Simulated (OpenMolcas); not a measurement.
# Multiconfigurational calculation for Rn⁴⁺

System: Rn⁴⁺.
Method: state-averaged SS-CASPT2, IPEA shift 0.25, imaginary shift 0.1 hartree, closed shells 4f 5s 5p 5d 6s correlated, active space 2 electrons in the shell 6p, basis ANO-R3, X2C scalar Hamiltonian, spin-orbit coupling by RASSI with atomic mean-field integrals (OpenMolcas).

The input:
```
&GATEWAY
Coord
1

Rn 0.0 0.0 0.0
Basis=ANO-R3
Group=XYZ
NoMove
AngMom=0.0 0.0 0.0
AMFI
&SEWARD
&RASSCF
FileOrb=start.orb
Symmetry=1
Spin=3
nActEl=2 0 0
Inactive=21 19
Ras2=0 3
CIRoot=3 3 1
SDav=3
CIMx=300
Iter=120 100
PrWF=0.3
OrbListing=Nothing
MaxOrb=0
Atom
>>> COPY $Project.JobIph JOB001
&RASSCF
FileOrb=start.orb
Symmetry=1
Spin=1
nActEl=2 0 0
Inactive=21 19
Ras2=0 3
CIRoot=6 6 1
SDav=6
CIMx=300
Iter=120 100
PrWF=0.3
OrbListing=Nothing
MaxOrb=0
Atom
>>> COPY $Project.JobIph JOB002
&RASSI
NrOfJobIphs=2 3 6
1 2 3
1 2 3 4 5 6
IphNames
JOB001
JOB002
EJob
SpinOrbit
DIPRint=1.0
SOCoupling=1000.0
Subsets=2
MEES
Property=10
'ANGMOM' 1 'ANGMOM' 2 'ANGMOM' 3 'MLTPL  1' 1 'MLTPL  1' 2 'MLTPL  1' 3
'AMFI' 1 'AMFI' 2 'AMFI' 3 'MLTPL  2' 6
SOProperty=3
'ANGMOM' 1 'ANGMOM' 2 'ANGMOM' 3
>>> COPY JOB001 $Project.JobIph
&CASPT2
Multistate=3 1 2 3
Frozen=14 9
IPEA=0.25
Imaginary=0.1
MaxIter=60
WThr=0.0 0.3 0.05
PrWF=0.5
NoMix
>>> COPY JOB002 $Project.JobIph
&CASPT2
Multistate=6 1 2 3 4 5 6
Frozen=14 9
IPEA=0.25
Imaginary=0.1
MaxIter=60
WThr=0.0 0.3 0.05
PrWF=0.5
NoMix
```

The file start.orb holds starting orbitals from an earlier step. A driver script formed the levels outside the program, from RASSI's spin-orbit matrix and the CASPT2 energies (for multi-state variants, the effective Hamiltonian), averaged over the components of each term or state. The log and the time are those of the CASPT2 step.

Hardware: 1 CPU thread, shared host.

Launched with:
```bash
OMP_NUM_THREADS=1 MOLCAS_MEM=1689 MOLCAS_PROJECT=a pymolcas a.inp > a.log  # once for each step of the input, in one work folder
```

The program's output (extracts):
```
--- CASPT2 ---
Orbital specifications:
      -----------------------

      Symmetry species                           1   2
                                                ag  au
      Frozen orbitals                           14   9
      Inactive orbitals                          7  10
      Active orbitals                            0   3
      Secondary orbitals                        45  45
      Deleted orbitals                           0   0
      Number of basis functions                 66  67
Type of calculation                        MS-CASPT2
      Fock operator                              state-specific
      IPEA shift                                 0.25
      Real shift                                 0.00
      Imaginary shift                            0.10
      The input orbitals will be transformed to quasi-canonical
Reference energy:      -23552.7868215617
      E2 (Non-variational):      -1.0237477704
      Shift correction:          -0.0001790425
      E2 (Variational):          -1.0239268129
      Total energy:          -23553.8107483746
      Residual norm:              0.0000001612
      Reference weight:           0.90439
      Contributions to the CASPT2 correlation energy
      Active & Virtual Only:         -0.0041822155
      One Inactive Excited:          -0.1136436460
      Two Inactive Excited:          -0.9059219089
Reference energy:      -23552.7868215617
      E2 (Non-variational):      -1.0237477704
      Shift correction:          -0.0001790425
      E2 (Variational):          -1.0239268129
      Total energy:          -23553.8107483746
      Residual norm:              0.0000001612
      Reference weight:           0.90439
      Contributions to the CASPT2 correlation energy
      Active & Virtual Only:         -0.0041822155
      One Inactive Excited:          -0.1136436460
      Two Inactive Excited:          -0.9059219089
::    CASPT2 Root  1     Total energy: -23553.81074837
::    CASPT2 Root  2     Total energy: -23553.81074837
::    CASPT2 Root  3     Total energy: -23553.81074837
::    MS-CASPT2 Root  1     Total energy: -23553.81074837
::    MS-CASPT2 Root  2     Total energy: -23553.81074837
::    MS-CASPT2 Root  3     Total energy: -23553.81074837
--- CASPT2 ---
Orbital specifications:
      -----------------------

      Symmetry species                           1   2
                                                ag  au
      Frozen orbitals                           14   9
      Inactive orbitals                          7  10
      Active orbitals                            0   3
      Secondary orbitals                        45  45
      Deleted orbitals                           0   0
      Number of basis functions                 66  67
Type of calculation                        MS-CASPT2
      Fock operator                              state-specific
      IPEA shift                                 0.25
      Real shift                                 0.00
      Imaginary shift                            0.10
      The input orbitals will be transformed to quasi-canonical
Reference energy:      -23552.7302984613
      E2 (Non-variational):      -1.0358848157
      Shift correction:          -0.0002088818
      E2 (Variational):          -1.0360936974
      Total energy:          -23553.7663921588
      Residual norm:              0.0000001100
      Reference weight:           0.89999
      Contributions to the CASPT2 correlation energy
      Active & Virtual Only:         -0.0119112560
      One Inactive Excited:          -0.1169596216
      Two Inactive Excited:          -0.9070139381
Reference energy:      -23552.7302984613
      E2 (Non-variational):      -1.0358002333
      Shift correction:          -0.0002085989
      E2 (Variational):          -1.0360088322
      Total energy:          -23553.7663072935
      Residual norm:              0.0000001079
      Reference weight:           0.90004
      Contributions to the CASPT2 correlation energy
      Active & Virtual Only:         -0.0119119800
      One Inactive Excited:          -0.1169637720
      Two Inactive Excited:          -0.9069244813
::    CASPT2 Root  1     Total energy: -23553.76639216
::    CASPT2 Root  2     Total energy: -23553.76630729
::    CASPT2 Root  3     Total energy: -23553.76648188
::    CASPT2 Root  4     Total energy: -23553.76647902
::    CASPT2 Root  5     Total energy: -23553.76618865
::    CASPT2 Root  6     Total energy: -23553.69740146
::    MS-CASPT2 Root  1     Total energy: -23553.76653648
::    MS-CASPT2 Root  2     Total energy: -23553.76648244
::    MS-CASPT2 Root  3     Total energy: -23553.76640818
::    MS-CASPT2 Root  4     Total energy: -23553.76628813
::    MS-CASPT2 Root  5     Total energy: -23553.76623237
::    MS-CASPT2 Root  6     Total energy: -23553.69730285
```

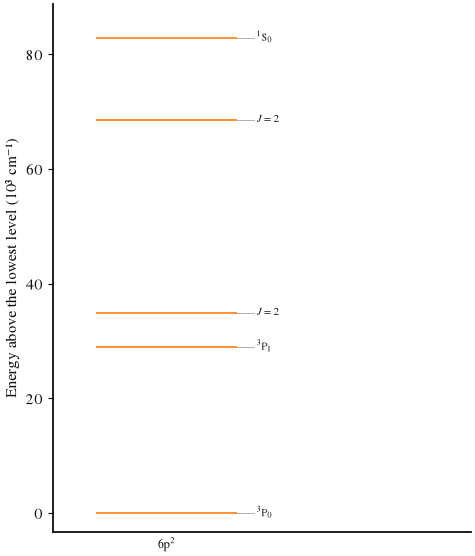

**Figure 1.** Level diagram of Rn⁴⁺. The lowest level is 6p² ³P₀. The first excited level, 6p² ³P₁, lies at 29,000 cm⁻¹. All levels drawn have even parity, so no electric dipole line joins them. The leading LS term holds 73 % of a level on average, 79 % of the ground level. Spin-orbit coupling puts the ground level 40,900 cm⁻¹ below the lowest spin-free term.

```tsv
Configuration	Level	E (cm⁻¹)	LS purity (%)
6p²	³P₀	0	79
6p²	³P₁	29,040	100
6p²	J = 2 (even, mixed)	34,890	53
6p²	J = 2 (even, mixed)	68,560	53
6p²	¹S₀	82,960	79
```

Key numbers:

```
                                 quantity                 value
                                  outcome             converged
                             lowest level               6p² ³P₀
                      first excited level  6p² ³P₁, 29,042 cm⁻¹
      energy of the lowest spin-free term  −23553.81075 hartree
    energy of the lowest spin-orbit level  −23553.99718 hartree
                CASPT2 correlation energy       −1.0239 hartree
largest spread among components of a term             64.4 cm⁻¹
                  lowest reference weight                 0.895
                                wall time                  10 s
```

Notes:

The components of ¹D, which symmetry makes degenerate, are split by 64 cm⁻¹ in CASPT2. This is an artefact; the levels of such states rest on averages and are uncertain by about as much. The run is of multi-state type; this report uses its single-state energies. Limits: spin-orbit splittings of 6p ions too small; only configurations of the active space are included.
